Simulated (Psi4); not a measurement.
# GeS (germanium sulfide) at B3LYP/6-31G(d) (Cartesian functions)

Aim: the energy change on altering one bond length of GeS (germanium sulfide) at B3LYP/6-31G* (Cartesian functions), from 2 runs. 

The results are computed with Psi4 1.11.

## 1. The structure to begin with

The species is GeS (2 atoms), meant as a singlet with charge 0. SMILES: `[S+]#[Ge-]`. Geometry: the measured bond length.

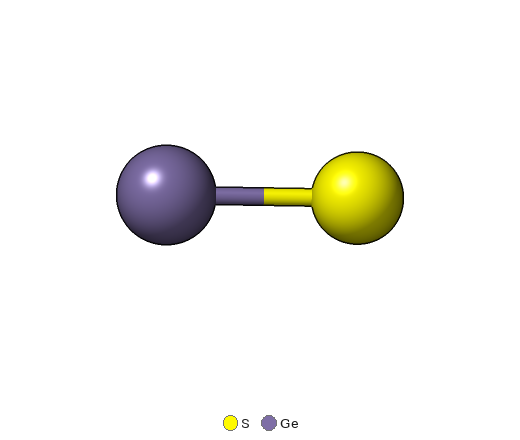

The structure, seen from a chosen angle (sulfur yellow, germanium purple).

## 2. Energy and gradient at B3LYP/6-31G(d) (Cartesian functions)

Contents of ges.inp:

```
memory 1600 mb

molecule {
  S
  Ge 1 R2

  R2 = 2.012086
  symmetry c1
}

set {
  basis                6-31G*
  reference            rks
  puream               false
  e_convergence        1e-09
  d_convergence        1e-08
  scf_type             pk
  dft_radial_points    99
  dft_spherical_points 590
}

e_tot, wfn = gradient('b3lyp', return_wfn=True)
oeprop(wfn, 'DIPOLE', 'WIBERG_LOWDIN_INDICES', 'MULLIKEN_CHARGES')
```

On the command line:

```bash
$ psi4 -n 1 ges.inp ges.out
```

ges.out:

```text
[...]
  Running in c1 symmetry.
[...]
  Nuclear repulsion =  134.655641887593276
[...]
  Multiplicity = 1
[...]
  Nalpha       = 24
  Nbeta        = 24
[...]
    Number of basis functions: 54
[...]
   @RKS iter   1: -2473.38235287404586   -1.91392e+00   5.43610e-02 ADIIS/DIIS
[...]
   @RKS iter  11: -2474.99685783667337   -9.09495e-13   8.47658e-09 DIIS
[...]
    Orbital Energies [Eh]
    ---------------------
    Doubly Occupied:
       1A   -398.785668     2A    -88.871039     3A    -49.842718
       4A    -44.367875     5A    -44.367875     6A    -44.365283
       7A     -7.934730     8A     -6.264811     9A     -5.895411
      10A     -5.894692    11A     -5.894692    12A     -4.436747
      13A     -4.436747    14A     -4.430087    15A     -1.239554
      16A     -1.239554    17A     -1.236449    18A     -1.234584
      19A     -1.234584    20A     -0.707608    21A     -0.459867
      22A     -0.283721    23A     -0.283102    24A     -0.283102
[...]
  @RKS Final Energy: -2474.99685783667337
   => Energetics <=
    Nuclear Repulsion Energy =            134.6556418875932764
    One-Electron Energy =               -3711.9635565850035164
    Two-Electron Energy =                1186.5558240943678356
    DFT Exchange-Correlation Energy =     -84.2447672336309381
    Empirical Dispersion Energy =           0.0000000000000000
    VV10 Nonlocal Energy =                  0.0000000000000000
    Total Energy =                      -2474.9968578366733709
[...]
  -Total Gradient:
     Atom            X                  Y                   Z
    ------   -----------------  -----------------  -----------------
       1       -0.000000000000     0.000000000000     0.015176021893
       2        0.000000000001     0.000000000000    -0.015181219279
[...]
 Multipole Moments:
 ------------------------------------------------------------------------------------
     Multipole            Electronic (a.u.)      Nuclear  (a.u.)        Total (a.u.)
 ------------------------------------------------------------------------------------
 L = 1.  Multiply by 2.5417464519 to convert [e a0] to [Debye]
 Dipole X            :         -0.0000000            0.0000000           -0.0000000
 Dipole Y            :          0.0000000            0.0000000            0.0000000
 Dipole Z            :          6.5309060           -5.7319003            0.7990057
 Magnitude           :                                                    0.7990057
[...]
  Mulliken Charges: (a.u.)
   Center  Symbol    Alpha    Beta     Spin     Total
       1     S     8.07969  8.07969  0.00000 -0.15937
       2    GE    15.92031 15.92031  0.00000  0.15937
   Total alpha = 24.00000, Total beta = 24.00000, Total charge = -0.00000
  Wiberg Bond Indices using Orthogonal Lowdin Orbitals:
[...]
```

It took 4.8 s on 1 thread of Intel Xeon 6975P-C (Granite Rapids), shared host; peak memory 0.37 GiB.

## 3. The distorted shape, same level

Contents of ges.xyz:

```xyz
2
GeS
S      0.000000     0.000000    -1.006014
Ge     0.000000     0.000000     2.012086
```

Contents of calc.py:

```python
import psi4

psi4.set_memory('1600 MB')
psi4.set_num_threads(1)
psi4.core.set_output_file('output.dat', False)

with open('ges.xyz') as f:
    atoms = ''.join(f.readlines()[2:])
molecule = psi4.geometry('0 1\n' + atoms + 'symmetry c1')

psi4.set_options({
    'puream': False,
    'e_convergence': 1e-09,
    'd_convergence': 1e-08,
    'scf_type': 'pk',
    'dft_radial_points': 99,
    'dft_spherical_points': 590,
})

energy_value, wavefunction = psi4.gradient("b3lyp/6-31G*", return_wfn=True)
psi4.oeprop(wavefunction, "LOWDIN_CHARGES", "QUADRUPOLE", "WIBERG_LOWDIN_INDICES")
print('gradient / Eh bohr^-1')
print(energy_value.np.round(6))
print(f'energy = {wavefunction.energy():.10f} Eh')
for k, v in sorted(psi4.core.scalar_variables().items()):
    print(f'{k:45s} {v:18.10f}')
```

On the command line:

```bash
$ python calc.py
```

output.dat:

```text
[...]
  Running in c1 symmetry.
[...]
  Nuclear repulsion =   89.771290501653340
[...]
  Multiplicity = 1
[...]
  Nalpha       = 24
  Nbeta        = 24
[...]
    Number of basis functions: 54
[...]
   @RKS iter   1: -2473.49466308250749   -2.62787e+00   5.25797e-02 ADIIS/DIIS
[...]
   @RKS iter  16: -2474.85622676523690   -5.09317e-11   3.06188e-10 DIIS
[...]
    Orbital Energies [Eh]
    ---------------------
    Doubly Occupied:
       1A   -398.847390     2A    -88.872800     3A    -49.901632
       4A    -44.426660     5A    -44.426660     6A    -44.425353
       7A     -7.927178     8A     -6.321037     9A     -5.890210
      10A     -5.886938    11A     -5.886938    12A     -4.492081
      13A     -4.492081    14A     -4.487040    15A     -1.294106
      16A     -1.294106    17A     -1.289875    18A     -1.289875
      19A     -1.288538    20A     -0.622147    21A     -0.506192
      22A     -0.253072    23A     -0.224395    24A     -0.224395
[...]
  @RKS Final Energy: -2474.85622676523690
   => Energetics <=
    Nuclear Repulsion Energy =             89.7712905016533398
    One-Electron Energy =               -3620.8555893231377922
    Two-Electron Energy =                1140.3166938520710119
    DFT Exchange-Correlation Energy =     -84.0886217958231725
    Empirical Dispersion Energy =           0.0000000000000000
    VV10 Nonlocal Energy =                  0.0000000000000000
    Total Energy =                      -2474.8562267652368973
[...]
  -Total Gradient:
     Atom            X                  Y                   Z
    ------   -----------------  -----------------  -----------------
       1        0.000000000000    -0.000000000000    -0.077305135849
       2        0.000000000001     0.000000000000     0.077305245926
[...]
 Multipole Moments:
 ------------------------------------------------------------------------------------
     Multipole            Electronic (a.u.)      Nuclear  (a.u.)        Total (a.u.)
 ------------------------------------------------------------------------------------
 L = 1.  Multiply by 2.5417464519 to convert [e a0] to [Debye]
 Dipole X            :         -0.0000000            0.0000000           -0.0000000
 Dipole Y            :          0.0000000            0.0000000            0.0000000
 Dipole Z            :         10.6606705           -8.5977679            2.0629026
 Magnitude           :                                                    2.0629026
 L = 2.  Multiply by 1.3450342976 to convert [e a0^2] to [Debye ang]
 Quadrupole XX       :        -22.8437569            0.0000000          -22.8437569
 Quadrupole XY       :         -0.0000000            0.0000000           -0.0000000
[...]
```

Standard output:

```text
gradient / Eh bohr^-1
[[ 0.       -0.       -0.077305]
 [ 0.        0.        0.077305]]
energy = -2474.8562267652 Eh
CURRENT ENERGY                                  -2474.8562267652
CURRENT REFERENCE ENERGY                        -2474.8562267652
DD SOLVATION ENERGY                                 0.0000000000
DFT FUNCTIONAL TOTAL ENERGY                     -2474.8562267652
DFT TOTAL ENERGY                                -2474.8562267652
DFT VV10 ENERGY                                     0.0000000000
DFT XC ENERGY                                     -84.0886217958
GRID ELECTRONS ALPHA                               23.9999999886
GRID ELECTRONS BETA                                23.9999999886
GRID ELECTRONS TOTAL                               47.9999999771
NUCLEAR REPULSION ENERGY                           89.7712905017
ONE-ELECTRON ENERGY                             -3620.8555893231
PCM POLARIZATION ENERGY                             0.0000000000
PE ENERGY                                           0.0000000000
SCF ITERATION ENERGY                            -2474.8562267652
SCF ITERATIONS                                     16.0000000000
SCF TOTAL ENERGY                                -2474.8562267652
TWO-ELECTRON ENERGY                              1140.3166938521
XC GRID RADIAL POINTS                              99.0000000000
XC GRID SPHERICAL POINTS                          590.0000000000
XC GRID TOTAL POINTS                           108643.0000000000
```

Wall time 6.3 s (1 thread of Intel Xeon 6975P-C (Granite Rapids), shared host); peak memory 0.36 GiB.

## 4. Outcome

Level: B3LYP/6-31G* (Cartesian functions).

| quantity | value |
| --- | --- |
| first shape: total energy | -2474.99686 Eh |
| first shape: dipole moment | 2.03 D |
| first shape: HOMO energy | -7.70 eV |
| first shape: LUMO energy | -2.54 eV |
| first shape: HOMO–LUMO gap | 5.17 eV |
| first shape: largest force on an atom | 0.781 eV/Å |
| distorted shape: total energy | -2474.85623 Eh |
| distorted shape: dipole moment | 5.24 D |
| distorted shape: HOMO energy | -6.11 eV |
| distorted shape: LUMO energy | -4.23 eV |
| distorted shape: HOMO–LUMO gap | 1.88 eV |
| distorted shape: largest force on an atom | 3.975 eV/Å |
| energy change with the S1–Ge2 bond stretched from 2.012 to 3.018 Å | 3.827 eV |

**Reading.** With the S1–Ge2 bond stretched from 2.012 to 3.018 Å the energy rises by 3.83 eV (369 kJ/mol). The first shape isn't relaxed at this level, so the change isn't measured from a minimum. A restricted reference can't describe the breaking bond well at this length. The largest force (first shape) is 0.78 eV/Å: the shape isn't a stationary point for this species at this level.
